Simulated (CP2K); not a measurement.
# ZnBH2Cl (SMILES Cl[BH][ZnH]) at GFN2-xTB

What is the energy change on altering one bond length of ZnBH2Cl at GFN2-xTB? 

The calculation is run with CP2K 2026.2.

2 further runs of the same task are left out: 2 set aside as unsound or not needed.

## 1. Starting point

ZnBH2Cl has 5 atoms, charge 0, and is taken as a singlet. As SMILES, `Cl[BH][ZnH]`. The shape comes from GFN2-xTB, which is rough for such elements, and wasn't checked as a minimum.

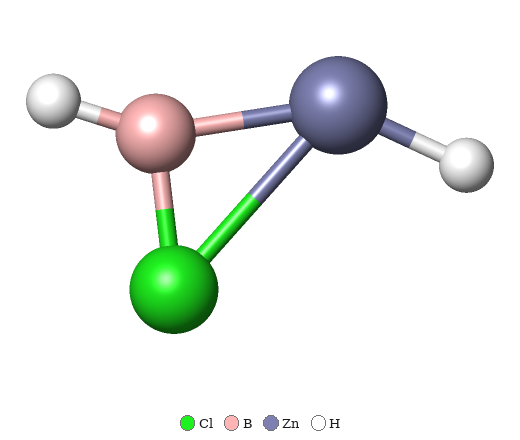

Viewed from a chosen angle; chlorine green, boron pink, zinc blue, hydrogen white.

## 2. Energy and gradient at GFN2-xTB

The input, gas.inp:

```
&GLOBAL
  PROJECT_NAME gas
  RUN_TYPE ENERGY_FORCE
  PRINT_LEVEL MEDIUM
&END GLOBAL
&FORCE_EVAL
  METHOD QS
  &DFT
    CHARGE 0
    MULTIPLICITY 1
    &QS
      METHOD XTB
      EPS_DEFAULT 1.0E-10
      &XTB
        GFN_TYPE TBLITE
        &TBLITE
          METHOD GFN2
        &END TBLITE
        CHECK_ATOMIC_CHARGES F
      &END XTB
    &END QS
    &POISSON
      PERIODIC NONE
      POISSON_SOLVER ANALYTIC
    &END POISSON
    &SCF
      SCF_GUESS ATOMIC
      EPS_SCF 1.0E-06
      MAX_SCF 150
      ADDED_MOS 8
      &DIAGONALIZATION
        ALGORITHM STANDARD
      &END DIAGONALIZATION
      &MIXING
        METHOD DIRECT_P_MIXING
        ALPHA 0.4
      &END MIXING
      &SMEAR ON
        METHOD FERMI_DIRAC
        ELECTRONIC_TEMPERATURE [K] 300
      &END SMEAR
    &END SCF
    ! extra output
    &PRINT
      &MOMENTS
        PERIODIC F
        REFERENCE COM
        MAX_MOMENT 1
      &END MOMENTS
      &MO ON
        ENERGIES T
        OCCUPATION_NUMBERS T
        NDIGITS 6
        &EACH
          QS_SCF 0
        &END EACH
        ADD_LAST NUMERIC
      &END MO
      &HIRSHFELD OFF
      &END HIRSHFELD
    &END PRINT
  &END DFT
  &SUBSYS
    &CELL
      ABC [angstrom] 20.3 18.5 17.2
      PERIODIC NONE
    &END CELL
    &COORD
      SCALED T
      Cl   0.49757685   0.43296919   0.53531773
      B    0.45074433   0.49608919   0.48796192
      Zn   0.53006601   0.55860757   0.46468227
      H    0.39428079   0.48244054   0.48605145
      H    0.60571921   0.56703081   0.47215436
    &END COORD
  &END SUBSYS
  &PRINT
    &FORCES ON
    &END FORCES
  &END PRINT
&END FORCE_EVAL
```

Run with:

```bash
OMP_NUM_THREADS=1 cp2k.psmp -i gas.inp > gas.out 2>&1
```

Log:

```text
CP2K| version string:                                       CP2K version 2026.2
[...]
 GLOBAL| Method name                                                        CP2K
[...]
 GLOBAL| Run type                                                   ENERGY_FORCE
[...]
                             - Atoms:                                          5
[...]
                             - Spherical basis functions:                     19
[...]
 Number of electrons:                                                         14
[...]
  *** SCF run converged in    16 steps ***
[...]
  Fermi energy:                                                -0.31072802128662
[...]
 TB_DIPOLE| Moment [Debye]         -1.54086307       1.01837581      -0.80414498
 TB_DIPOLE| Derivative [a.u.]       0.00000000       0.00000000       0.00000000
[...]
 ENERGY| Total FORCE_EVAL ( QS ) energy [hartree]             -7.342131250762847
 FORCES| Atomic forces [hartree/bohr]
 FORCES|   Atom     x               y               z               |f|
 FORCES|      1  1.60881391E-04 -7.65296825E-05 -4.24816247E-05   1.83151038E-04
 FORCES|      2 -5.03283663E-04  6.78194064E-05  2.72603633E-04   5.76373714E-04
 FORCES|      3 -2.18537648E-04 -1.87404780E-04 -2.32417464E-04   3.69996125E-04
 FORCES|      4  2.95635692E-04  9.54123806E-05 -1.26766230E-04   3.35519987E-04
 FORCES|      5  2.65304228E-04  1.00702675E-04  1.29061686E-04   3.11743935E-04
 FORCES| Sum     1.11672824E-17  1.34576595E-17  2.24158799E-17
 FORCES| Total atomic force                                       2.84304145E-17
[...]
```

Run time: 1.4 s. Hardware: 1 thread of Intel Xeon Platinum 8259CL at 2.50GHz (Skylake/Cascade Lake), shared host; peak memory 0.19 GiB.

## 3. The distorted shape at the same level

The input, run.inp:

```
&GLOBAL
  PROJECT run
  RUN_TYPE ENERGY_FORCE
  PRINT_LEVEL MEDIUM
&END

&FORCE_EVAL
  METHOD QUICKSTEP
  &DFT
    CHARGE 0
    MULTIPLICITY 1
    &QS
      METHOD XTB
      EPS_DEFAULT 1.0E-10
      &XTB
        GFN_TYPE TBLITE
        &TBLITE
          METHOD GFN2
        &END
        CHECK_ATOMIC_CHARGES F
      &END
    &END
    &POISSON
      PERIODIC NONE
      POISSON_SOLVER ANALYTIC
    &END
    &SCF
      SCF_GUESS ATOMIC
      EPS_SCF 1.0E-06
      MAX_SCF 150
      ADDED_MOS 8
      &DIAGONALIZATION
        ALGORITHM STANDARD
      &END
      &MIXING
        METHOD DIRECT_P_MIXING
        ALPHA 0.4
      &END
      &SMEAR ON
        METHOD FERMI_DIRAC
        ELECTRONIC_TEMPERATURE [K] 300
      &END
    &END
    &PRINT
      &MOMENTS
        PERIODIC F
        REFERENCE COM
        MAX_MOMENT 1
      &END
      &MO ON
        ENERGIES T
        OCCUPATION_NUMBERS T
        NDIGITS 6
        &EACH
          QS_SCF 0
        &END
        ADD_LAST NUMERIC
      &END
      &HIRSHFELD OFF
      &END
    &END
  &END
  &SUBSYS
    &CELL
      ABC [angstrom] 20.7 18.5 17.2
      PERIODIC NONE
    &END
    &COORD
      SCALED T
      Cl   0.50731372   0.43296919   0.53531773
      B    0.46138618   0.49608919   0.48796192
      Zn   0.53917507   0.55860757   0.46468227
      H    0.38663362   0.47766357   0.48538279
      H    0.61336638   0.56703081   0.47215436
    &END
  &END
  &PRINT
    &FORCES ON
    &END
  &END
&END
```

Run with:

```bash
OMP_NUM_THREADS=1 cp2k.psmp -i run.inp -o run.out
```

Log:

```text
CP2K| version string:                                       CP2K version 2026.2
[...]
 GLOBAL| Method name                                                        CP2K
[...]
 GLOBAL| Run type                                                   ENERGY_FORCE
[...]
                             - Atoms:                                          5
[...]
                             - Spherical basis functions:                     19
[...]
 Number of electrons:                                                         14
[...]
  *** SCF run converged in    19 steps ***
[...]
  Fermi energy:                                                -0.31528796146934
[...]
 TB_DIPOLE| Moment [Debye]         -0.54178082       1.14854646      -0.72468668
 TB_DIPOLE| Derivative [a.u.]       0.00000000       0.00000000       0.00000000
[...]
 ENERGY| Total FORCE_EVAL ( QS ) energy [hartree]             -7.309392529453421
 FORCES| Atomic forces [hartree/bohr]
 FORCES|   Atom     x               y               z               |f|
 FORCES|      1 -8.46169226E-03  6.74261199E-03 -5.26640557E-03   1.20332074E-02
 FORCES|      2 -4.97159790E-02 -1.76595378E-02  2.75152461E-03   5.28309448E-02
 FORCES|      3  7.90423255E-05 -8.33366236E-04  1.69506550E-04   8.54095687E-04
 FORCES|      4  5.95118879E-02  1.15488766E-02  2.51936799E-03   6.06744474E-02
 FORCES|      5 -1.41325898E-03  2.01415461E-04 -1.73993578E-04   1.43810393E-03
 FORCES| Sum    -1.30104261E-17 -3.94649591E-17 -8.91756287E-18
 FORCES| Total atomic force                                       4.25003189E-17
[...]
```

Wall time 1.6 s (1 thread of Intel Xeon Platinum 8259CL at 2.50GHz (Skylake/Cascade Lake), shared host); peak memory 0.19 GiB.

## 4. Outcome

Level: GFN2-xTB.

```
                                                         quantity        value
                                        first shape: total energy  -7.34213 Eh
           first shape: dipole moment (from atomic charges alone)       2.01 D
                                         first shape: HOMO energy     -9.85 eV
                                         first shape: LUMO energy     -7.54 eV
                                       first shape: HOMO–LUMO gap      2.31 eV
                            first shape: largest force on an atom   0.030 eV/Å
                                    distorted shape: total energy  -7.30939 Eh
       distorted shape: dipole moment (from atomic charges alone)       1.46 D
                                     distorted shape: HOMO energy    -10.03 eV
                                     distorted shape: LUMO energy     -7.67 eV
                                   distorted shape: HOMO–LUMO gap      2.36 eV
                        distorted shape: largest force on an atom   3.120 eV/Å
energy change with the B2–H4 bond stretched from 1.174 to 1.585 Å     0.891 eV
```

With the B2–H4 bond stretched from 1.174 to 1.585 Å the energy rises by 0.89 eV (86.0 kJ/mol). The dipole (first shape) comes from point charges on the atoms alone, without atomic dipoles, so it is partial. The dipole (distorted shape) comes from point charges on the atoms alone, without atomic dipoles, so it is partial.
